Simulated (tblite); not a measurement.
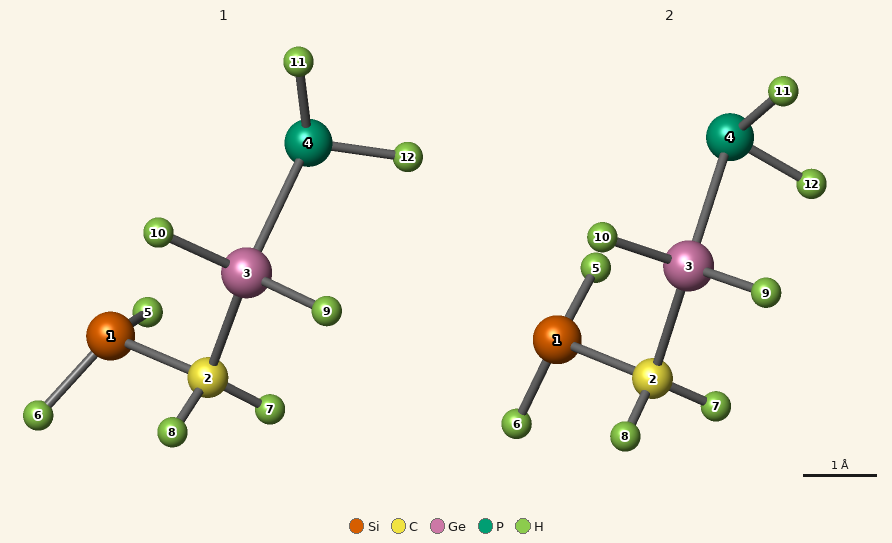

Two geometries of CH₈GePSi (multiplicity 2), drawn at one scale. One is the start of a relaxation, the other its converged end. The picture is a ball-and-stick view, seen from a free direction.

These are results of GFN2-xTB geometry optimisation, gas phase (tblite 0.8.0), not measurements. 

### Which geometry has the lower energy?

Structure 2 is the relaxed one. The largest moves after the best rigid fit, 0.76 Å, are those of H5 and H12. Largest moves by element: H 0.76 Å, P 0.38 Å, C 0.13 Å, Ge 0.11 Å, Si 0.07 Å. Among the contacts that change: P4–H11 1.469 → 1.385 Å, Ge3–H10 1.558 → 1.513 Å, P4–H12 1.432 → 1.388 Å, Ge3–H9 1.551 → 1.525 Å. Among the angles between lasting bonds that change: Ge3–P4–H12 112.1° → 92.8°, H11–P4–H12 110.8° → 92.1°, Ge3–P4–H11 104.1° → 94.1°. Among other motions, groups turn about Si1–C2 by about 30°. After 83 geometry steps the energy has fallen by 16.5 kcal/mol.

Timing: the GFN2-xTB geometry optimisation behind this (12 atoms in its input) needed 0.47 s of wall time on one thread of Arm Neoverse V1, with a peak memory of 0.18 GiB. The host was shared with other jobs.
